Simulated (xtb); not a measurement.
# C2H5PSi (SMILES [SiH3]C1=CP1): GFN2-xTB

What is the energy difference between two shapes of C2H5PSi at GFN2-xTB? 

The calculation is run with xtb 6.7.1.

1 further run of the same task is left out (set aside as unsound or not needed).

### Step 1. Starting point

C2H5PSi: 9 atoms, total charge 0, spin state singlet. SMILES: `[SiH3]C1=CP1`. Geometry: relaxed at GFN2-xTB.

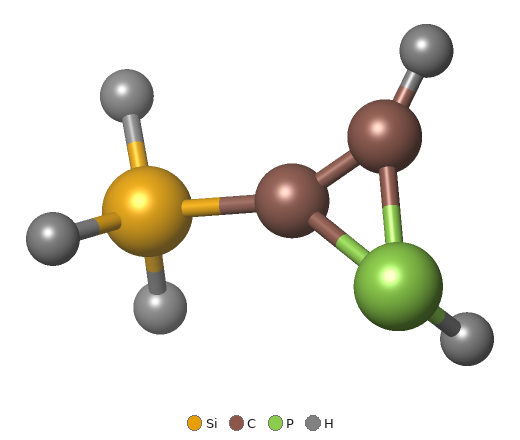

The structure, seen from a chosen angle (silicon amber, carbon brown, phosphorus green, hydrogen grey).

### Step 2. Energy and forces at GFN2-xTB

geom.xyz reads:

```xyz
9

Si    -0.08233000     1.20443000    -0.95874000
C      0.18892000    -0.28216000     0.13791000
C      0.13845000    -1.58036000     0.29858000
P      0.76693000    -0.81602000     1.83573000
H     -0.61540000     0.72373000    -2.23473000
H     -1.04330000     2.07740000    -0.28325000
H      1.20547000     1.87388000    -1.13477000
H     -0.07721000    -2.51794000    -0.16349000
H     -0.48153000    -0.68296000     2.50277000
```

Run with:

```
$ xtb --json --grad --gfn2 -- geom.xyz | tee run.log
```

The log of the run:

```text
* xtb version 6.7.1
[...]
          :  # basis functions                  33          :
[...]
          :  # electrons                        22          :
[...]
          :  Hamiltonian                  GFN2-xTB          :
[...]
          :  net charge                          0          :
          :  unpaired electrons                  0          :
[...]
   *** convergence criteria satisfied after 12 iterations ***
[...]
         ::                     SUMMARY                     ::
         :::::::::::::::::::::::::::::::::::::::::::::::::::::
         :: total energy             -10.979145188198 Eh    ::
         :: gradient norm              0.000464024878 Eh/a0 ::
         :: HOMO-LUMO gap              3.518069203005 eV    ::
         ::.................................................::
         :: SCC energy               -11.125245192904 Eh    ::
         :: -> isotropic ES            0.012489626720 Eh    ::
         :: -> anisotropic ES          0.001454767768 Eh    ::
         :: -> anisotropic XC          0.008316033458 Eh    ::
         :: -> dispersion             -0.006002605996 Eh    ::
         :: repulsion energy           0.146100004706 Eh    ::
         :: add. restraining           0.000000000000 Eh    ::
         :: total charge               0.000000000000 e     ::
         :::::::::::::::::::::::::::::::::::::::::::::::::::::
[...]
        11        2.0000           -0.3809548             -10.3663 (HOMO)
        12                         -0.2516681              -6.8482 (LUMO)
[...]
     #   Z          covCN         q      C6AA      α(0)
     1  14 Si       3.640     0.447    98.924    19.075
     2   6 C        2.784    -0.104    30.613     9.063
     3   6 C        2.835    -0.029    28.724     8.783
     4  15 P        2.830    -0.105   165.192    23.102
     5   1 H        0.918    -0.094     5.360     3.621
     6   1 H        0.918    -0.089     5.185     3.561
     7   1 H        0.919    -0.088     5.148     3.549
     8   1 H        0.927     0.053     2.280     2.361
     9   1 H        0.975     0.009     2.900     2.661
[...]
     #   Z sym  total        # sym  WBO       # sym  WBO       # sym  WBO
 ---------------------------------------------------------------------------
     1  14 Si   3.674 --     6 H    0.896     7 H    0.896     5 H    0.893
                             2 C    0.883
     2   6 C    3.898 --     3 C    1.951     4 P    0.967     1 Si   0.883
     3   6 C    3.962 --     2 C    1.951     4 P    1.007     8 H    0.950
     4  15 P    3.062 --     3 C    1.007     9 H    0.975     2 C    0.967
     5   1 H    0.991 --     1 Si   0.893
     6   1 H    0.992 --     1 Si   0.896
     7   1 H    0.992 --     1 Si   0.896
     8   1 H    0.997 --     3 C    0.950
     9   1 H    1.000 --     4 P    0.975
 ---------------------------------------------------------------------------
[...]
molecular dipole:
                 x           y           z       tot (Debye)
 q only:       -0.198       0.272      -0.561
   full:       -0.459       0.109      -0.668       2.079
molecular quadrupole (traceless):
[...]
          | TOTAL ENERGY              -10.979145188198 Eh   |
          | GRADIENT NORM               0.000464024878 Eh/α |
          | HOMO-LUMO GAP               3.518069203005 eV   |
           -------------------------------------------------
[...]
```

Standard error:

```text
normal termination of xtb
```

It took 0.03 s on 1 thread of Intel Xeon 6975P-C (Granite Rapids), shared host.

### Step 3. The distorted shape: energy and one-electron properties at GFN2-xTB

xcontrol reads:

```
$chrg 0
$spin 0
$end
```

input.sdf reads:

```

     RDKit          3D

  9  9  0  0  0  0  0  0  0  0999 V2000
    0.0516    1.3037   -1.1431 Si  0  0  0  0  0  4  0  0  0  0  0  0
    0.1578   -0.2285   -0.0399 C   0  0  0  0  0  0  0  0  0  0  0  0
    0.2858   -1.4555    0.2741 C   0  0  0  0  0  0  0  0  0  0  0  0
    0.7158   -0.7841    1.7811 P   0  0  0  0  0  0  0  0  0  0  0  0
   -0.5377    0.5741   -2.1619 H   0  0  0  0  0  0  0  0  0  0  0  0
   -1.0409    2.1169   -0.2900 H   0  0  0  0  0  0  0  0  0  0  0  0
    1.1373    1.9365   -1.1017 H   0  0  0  0  0  0  0  0  0  0  0  0
   -0.0587   -2.5079   -0.0874 H   0  0  0  0  0  0  0  0  0  0  0  0
   -0.5374   -0.6986    2.5151 H   0  0  0  0  0  0  0  0  0  0  0  0
  2  1  1  0
  3  2  2  0
  4  3  1  0
  4  2  1  0
  5  1  1  0
  6  1  1  0
  7  1  1  0
  8  3  1  0
  9  4  1  0
M  END
$$$$
```

Run with:

```
$ xtb input.sdf -I xcontrol --ceh --gfn2 --parallel 1 > out.txt
```

The log of the run:

```text
* xtb version 6.7.1
[...]
          :  # basis functions                  33          :
[...]
          :  # electrons                        22          :
[...]
          :  Hamiltonian                  GFN2-xTB          :
[...]
          :  net charge                          0          :
          :  unpaired electrons                  0          :
[...]
   *** convergence criteria satisfied after 13 iterations ***
[...]
         ::                     SUMMARY                     ::
         :::::::::::::::::::::::::::::::::::::::::::::::::::::
         :: total energy             -10.919081203014 Eh    ::
         :: gradient norm              0.298283581429 Eh/a0 ::
         :: HOMO-LUMO gap              3.142558391301 eV    ::
         ::.................................................::
         :: SCC energy               -11.116759991834 Eh    ::
         :: -> isotropic ES            0.014378480346 Eh    ::
         :: -> anisotropic ES          0.001000453369 Eh    ::
         :: -> anisotropic XC          0.008382478032 Eh    ::
         :: -> dispersion             -0.005970225252 Eh    ::
         :: repulsion energy           0.197678788820 Eh    ::
         :: add. restraining           0.000000000000 Eh    ::
         :: total charge              -0.000000000000 e     ::
         :::::::::::::::::::::::::::::::::::::::::::::::::::::
[...]
        11        2.0000           -0.3651437              -9.9361 (HOMO)
        12                         -0.2496568              -6.7935 (LUMO)
[...]
     #   Z          covCN         q      C6AA      α(0)
     1  14 Si       3.577     0.430   100.222    19.250
     2   6 C        2.768    -0.126    31.198     9.148
     3   6 C        2.816     0.012    27.726     8.627
     4  15 P        2.813    -0.145   167.075    23.236
     5   1 H        0.932    -0.055     4.215     3.210
     6   1 H        0.831    -0.124     6.540     4.011
     7   1 H        0.937    -0.029     3.608     2.970
     8   1 H        0.906     0.029     2.606     2.526
     9   1 H        0.973     0.007     2.925     2.673
[...]
     #   Z sym  total        # sym  WBO       # sym  WBO       # sym  WBO
 ---------------------------------------------------------------------------
     1  14 Si   3.716 --     7 H    0.908     5 H    0.902     6 H    0.901
                             2 C    0.896
     2   6 C    3.865 --     3 C    1.945     4 P    0.927     1 Si   0.896
     3   6 C    3.963 --     2 C    1.945     4 P    1.046     8 H    0.921
     4  15 P    3.064 --     3 C    1.046     9 H    0.957     2 C    0.927
     5   1 H    0.997 --     1 Si   0.902
     6   1 H    0.985 --     1 Si   0.901
     7   1 H    0.999 --     1 Si   0.908
     8   1 H    0.999 --     3 C    0.921
     9   1 H    1.000 --     4 P    0.957
 ---------------------------------------------------------------------------
molecular dipole:
                 x           y           z       tot (Debye)
 q only:        0.041       0.489      -1.018
   full:       -0.079       0.433      -1.277       3.433
molecular quadrupole (traceless):
[...]
          | TOTAL ENERGY              -10.919081203014 Eh   |
          | GRADIENT NORM               0.298283581429 Eh/α |
          | HOMO-LUMO GAP               3.142558391301 eV   |
           -------------------------------------------------
[...]
```

Standard error:

```text
normal termination of xtb
```

Run time: 0.03 s. Hardware: 1 thread of Intel Xeon 6975P-C (Granite Rapids), shared host.

Atomic charges (e):

| atom | Mulliken | Ceh |
| --- | --- | --- |
| Si1 | +0.430 | +0.337 |
| C2 | -0.126 | -0.022 |
| C3 | +0.012 | -0.007 |
| P4 | -0.145 | -0.024 |
| H5 | -0.055 | -0.042 |
| H6 | -0.124 | -0.089 |
| H7 | -0.029 | -0.021 |
| H8 | +0.029 | -0.040 |
| H9 | +0.007 | -0.092 |

### Step 4. Outcome

At GFN2-xTB:

```
                                       quantity          value
                      first shape: total energy   -10.97915 Eh
                     first shape: dipole moment         2.08 D
                       first shape: HOMO energy      -10.37 eV
                       first shape: LUMO energy       -6.85 eV
                     first shape: HOMO–LUMO gap        3.52 eV
                 first shape: dispersion energy  -15.76 kJ/mol
          first shape: largest force on an atom     0.014 eV/Å
    first shape: mean polarisability (D4 model)     75.8 bohr³
                  distorted shape: total energy   -10.91908 Eh
                 distorted shape: dipole moment         3.43 D
                   distorted shape: HOMO energy       -9.94 eV
                   distorted shape: LUMO energy       -6.79 eV
                 distorted shape: HOMO–LUMO gap        3.14 eV
             distorted shape: dispersion energy  -15.67 kJ/mol
distorted shape: mean polarisability (D4 model)     75.6 bohr³
         energy change with the atoms displaced       1.634 eV
```

What this shows: With the atoms displaced the energy rises by 1.63 eV (158 kJ/mol). Mulliken charges (first shape) run from -0.11 on P4 to +0.45 on Si1. Mulliken charges (distorted shape) run from -0.14 on P4 to +0.43 on Si1.
